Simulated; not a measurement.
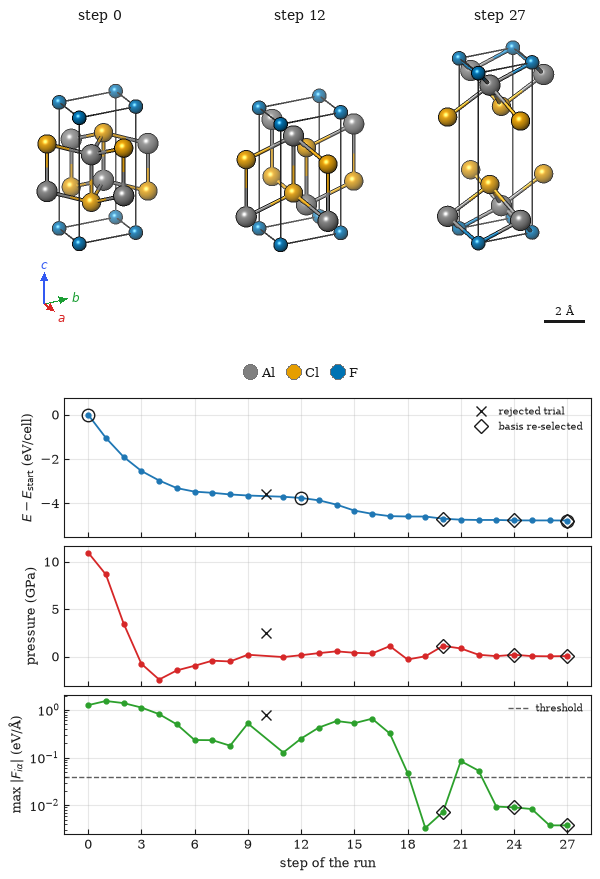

Frames of a relaxation of crystalline Al2Cl2F (a generated structure, set up in P-3m1) (coarse preliminary run), marked on the history of the run. The picture is a ball-and-stick view of the cell of the calculation, seen slightly off an axis.

Computed with DFT PBE, scalar-relativistic, plane waves, PAW.

Input file:
```yaml
crystal:
  lattice:
    - [3.99647141, 0.0, 0.0]
    - [-1.9982357, 3.46104576, 0.0]
    - [0.0, 0.0, 6.47063321]
  atoms:
    - { symbol: Al, position: [0.33333333, 0.66666667, 0.36357301] }
    - { symbol: Al, position: [0.66666667, 0.33333333, 0.63642699] }
    - { symbol: Cl, position: [0.33333333, 0.66666667, 0.74107802] }
    - { symbol: Cl, position: [0.66666667, 0.33333333, 0.25892198] }
    - { symbol: F, position: [0.0, 0.0, 0.0] }
basis:
  ecutwfc: 420
kpoints:
  mp_grid: { grid: [6, 6, 4] }
hamiltonian:
  xc: pbe
scf:
  occupations: { method: gaussian, width: 0.1 }
  lower_state_search: "off"
output:
  forces: true
  stress: true
  eigenvalues: true
relax:
  adjacent_minimum: "off"
  f_tol: 0.04
  max_steps: 70
  cell: { stress_tol: 0.4 }
```

Run as
```bash
dft run input.yaml --threads 1 --pin off --max-ram 2560MiB --backend cpu --events-out ev --progress --plain --runs-dir out
```

**Describe the path.**

After 23 accepted moves (27 points after the start) the energy has fallen by 4.777 eV per cell of the calculation. The largest force component goes from 1.3 to 0.0038 eV/Å. The pressure goes from 10.97 to 0.05 GPa. The line search rejected the trial step at point 10 of the run, counted from 0. At 3 points the geometry stayed and the basis and grid were re-selected for the new cell (energy shift of 97.4 meV per cell of the calculation at most each time). The largest moves relative to the cell, 2.12 Å, are those of Al1 and Al2. Al1 goes along −c. By element the largest moves are Al 2.12 Å, Cl 0.32 Å. F stays in place. The volume changes by +22.1 %, with a = b 3.996 → 3.803 Å (−4.8 %), c 6.471 → 8.727 Å (+34.9 %). Near-neighbour distances that change, for instance: Al1–Cl3 2.443 → 5.097 Å, Al1–F5 3.295 → 2.435 Å, Al1–Cl4 2.405 → 2.672 Å. Near contacts open: Al1–Cl3 (2.44 → 5.10 Å), Al2–Cl4 (2.44 → 5.10 Å). Among the angles between lasting bonds that change: Al1–Cl4–Al1 112.4° → 90.7°, Cl4–Al1–Cl4 112.4° → 90.7°. The space group stays P-3m1 (No. 164). The run took 2.1 min on 1 thread of Intel(R) Xeon(R) Processor @ 2.70GHz, with other jobs on the host, peak memory 0.4 GiB. Energy changes below include the shifts from bases selected anew. From step 0 to 12: Al atoms move most (1.17 Å), volume +8.6 %, energy −3.759 eV per cell of the calculation. From step 12 to 27: Cl atoms move most (0.49 Å), volume +12.5 %, energy −1.018 eV per cell of the calculation.

```csv
step,"E − E(0), meV/atom","largest force component, eV/Å","pressure, GPa","volume, Å³/atom",note
0,0.00,1.2575,10.97,17.900,
1,-209.59,1.5378,8.65,19.167,
2,-381.17,1.3888,3.48,20.492,
3,-507.96,1.1208,-0.77,21.618,
4,-594.23,0.8147,-2.43,21.874,
5,-662.90,0.4972,-1.46,21.101,
6,-694.88,0.2336,-0.97,20.530,
7,-705.41,0.2320,-0.44,20.132,
8,-720.13,0.1777,-0.52,19.635,
9,-729.70,0.5201,0.19,19.068,
10,-716.42,0.7983,2.43,19.145,rejected
11,-740.95,0.1278,-0.06,19.375,
12,-751.87,0.2505,0.14,19.433,
13,-773.13,0.4261,0.36,19.517,
14,-812.23,0.5840,0.55,19.552,
15,-865.67,0.5259,0.40,19.470,
16,-895.17,0.6545,0.32,19.197,
17,-916.08,0.3205,1.10,19.342,
18,-919.15,0.0478,-0.31,19.718,
19,-919.51,0.0033,0.02,19.643,
20,-938.99,0.0073,1.12,19.643,"same geometry, new basis"
21,-948.03,0.0845,0.85,20.277,
22,-950.45,0.0533,0.19,21.111,
23,-950.52,0.0094,0.04,21.183,
24,-954.21,0.0090,0.19,21.183,"same geometry, new basis"
25,-954.68,0.0083,0.04,21.544,
26,-954.67,0.0038,0.02,21.861,
27,-955.44,0.0038,0.05,21.861,"same geometry, new basis"
```

Limits of the set-up: an odd number of electrons was run without spin polarisation, which fails if the electron would localise.
